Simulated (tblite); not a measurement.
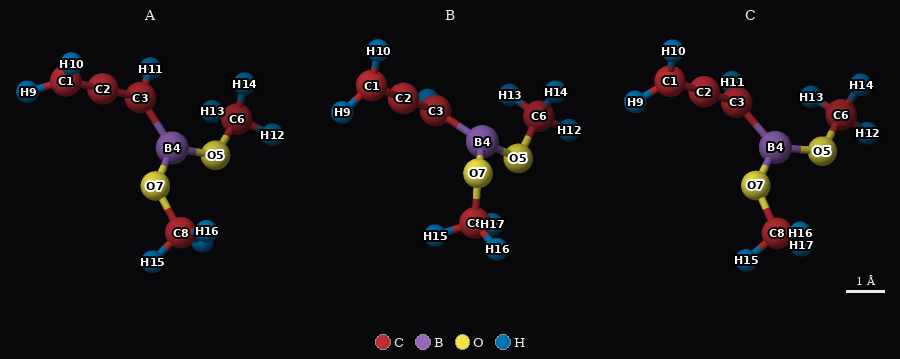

3 geometries from one relaxation of C$_{5}$H$_{9}$BO$_{2}$, in shuffled order. Style: ball-and-stick. Shown at a tilt.

Computed with GFN2-xTB geometry optimisation, gas phase in tblite. 

Order the frames from highest to lowest energy.

B, C, A. They are steps 0, 26, 126, at +1.487 eV, +0.134 eV relative to the last. The atom that moves furthest after the best rigid fit is H11 (1.15 Å). By element the largest moves are H 1.15 Å, O 0.91 Å, C 0.45 Å, B 0.37 Å. Near-neighbour distances that change, for instance: B4–O7 1.459 → 1.352 Å, B4–O5 1.453 → 1.367 Å, C8–H17 1.131 → 1.091 Å, C1–C2 1.315 → 1.293 Å. Among the angles between lasting bonds that change: B4–O7–C8 105.3° → 122.9°, B4–O5–C6 108.8° → 124.3°, H9–C1–H10 127.8° → 116.5°. Among other motions, groups turn about B4–O7 by about 60°, O7–C8 by about 50°, B4–O5 by about 45°. Over 126 geometry steps the energy falls by 1.487 eV.

Time and hardware: the GFN2-xTB geometry optimisation behind this (17 atoms in its input) needed 1.3 s (wall time) on one thread of Intel Xeon at 2.5 GHz, with a peak memory of 0.18 GiB. The host was shared with other jobs.
